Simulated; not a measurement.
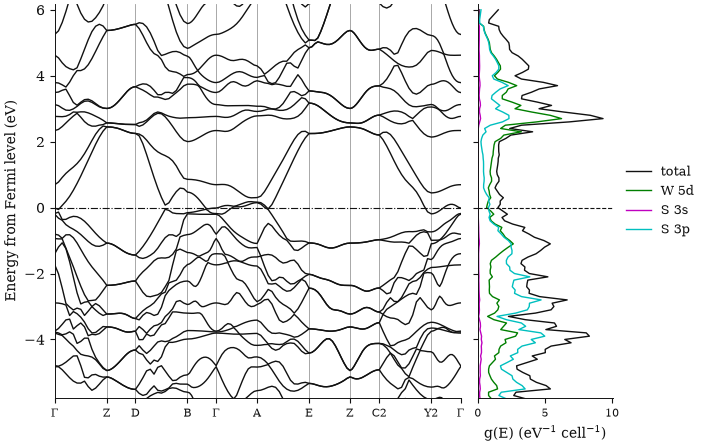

Band structure and density of states. Energies are counted from the Fermi level. The path runs straight from each named point to the next. The partial curves are projected on Löwdin-orthogonalised atomic shells.

System: WS₂, space group P2_1/m (No. 11), 6 atoms in the cell.

Computed with an electronic-structure code: DFT PBE+D3(BJ), scalar-relativistic, plane waves, PAW, no spin polarisation, 8×12×6 k mesh, 420 eV cutoff, Gaussian smearing of 0.1 eV.

Q: Does this material conduct, going by its bands?

A: A metal: 2 bands cross the Fermi level along this path.

Q: By band count a gap could open at this filling. What closes it?

A: The last band that the electron count would fill rises to 0.15 eV above the Fermi level at A, leaving holes there, and the next band dips to 0.19 eV below it at Y2, holding electrons: an overlap of 0.34 eV, small enough to call it a semimetal.

Q: Which states dominate at the Fermi level?

A: By projected weight, the states within 0.3 eV of the Fermi level are W 5d (50 %) and S 3p (50 %).

Q: What is the density of states at the Fermi level?

A: The density of states at the Fermi level is about 1.8 per eV and cell (mean within 0.25 eV), or 0.3 per atom.

The structure is an invented one, so it need not be a known or stable phase. Spin-orbit coupling is left out, which matters for W.

Cost: the PBE+D3(BJ) single point behind this (6 atoms in its input) took 2.8 min of wall time on one thread of Arm Neoverse V2, with a peak memory of 1.1 GiB. Launch command: `dft run input.yaml --threads 1 --pin off --max-ram 2048MiB --backend cpu --events-out ev --progress --plain --runs-dir out`. The host was shared, and the program was a development build.
